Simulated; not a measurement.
# puckered SnS bilayer: electron bands in an electric field

Puckered SnS bilayer, with a = 4.178 Å and b = 4.042 Å in the plane. Computed with PBE (a plane-wave cutoff of 420 eV and 10 × 12 × 1 k-points). The field stands at right angles to the layer. Each panel has its zero at its own valence-band top.

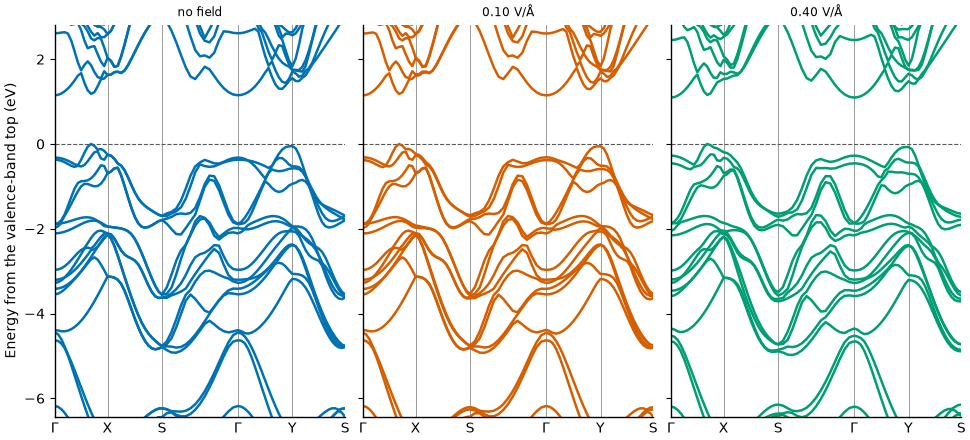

| field | gap on the path (eV) | smallest vertical gap (eV) | valence top | conduction bottom |
| --- | --- | --- | --- | --- |
| no field | 1.15 | 1.18 | between X and Γ (about 31 % of the way from X) | Γ |
| 0.10 V/Å | 1.15 | 1.18 | between X and Γ (about 31 % of the way from X) | Γ |
| 0.40 V/Å | 1.09 | 1.16 | between X and Γ (about 31 % of the way from X) | Γ |

The gap on this path is largest with no field, 1.15 eV, and smallest with 0.40 V/Å, 1.09 eV. PBE as a rule gives too small a gap, so the measured one is probably larger. Spin–orbit coupling is left out.

Measured cost of the runs behind these results (PBE-D3(BJ), SnS, 8 atoms, k-mesh 10×12×1, cutoff 420 eV), all on 4 threads of Intel Xeon Platinum 8488C (Sapphire Rapids), shared host:

| run | runs | wall time |
| --- | --- | --- |
| SCF, bands and DOS | 1 | 48 s |
| SCF and bands | 2 | 32 to 36 s each |
